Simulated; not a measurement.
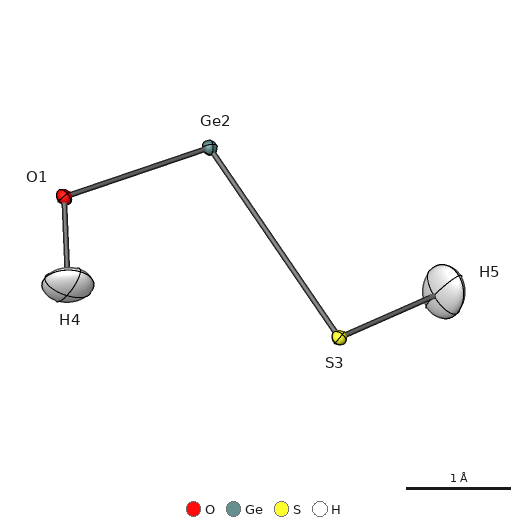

Displacement ellipsoids at the 50 % level, from the internal vibrations of the free molecule (harmonic, no overall translation or rotation; no half-axis is drawn under 0.075 Å). Vibrations computed with RKS PBE0-D4/def2-TZVP. Temperature: 0 K (zero-point motion alone).

Which atom has the largest mean-square displacement?

H5, with U_eq = 0.0284 Å².

Does H5 move more along its bond or across it?

Across it: the root-mean-square amplitude is 0.081 Å along the bond and up to 0.229 Å across, since bending and torsion are softer than stretching.

Give the displacement parameters, one line for each set of equivalent atoms.

| atom | U_eq (Å²) | rms amplitudes (Å) |
| --- | --- | --- |
| O1 | 0.0015 | 0.017, 0.034, 0.054 |
| Ge2 | 0.00014 | 0.003, 0.011, 0.017 |
| S3 | 0.00054 | 0.008, 0.020, 0.034 |
| H4 | 0.0222 | 0.077, 0.157, 0.190 |
| H5 | 0.0284 | 0.081, 0.163, 0.229 |

Timing: a run of the PBE0-D4/def2-TZVP vibrational analysis behind this (5 atoms in its input) needed 52 s of wall time on 2 threads (processor not recorded). The program was a development build.
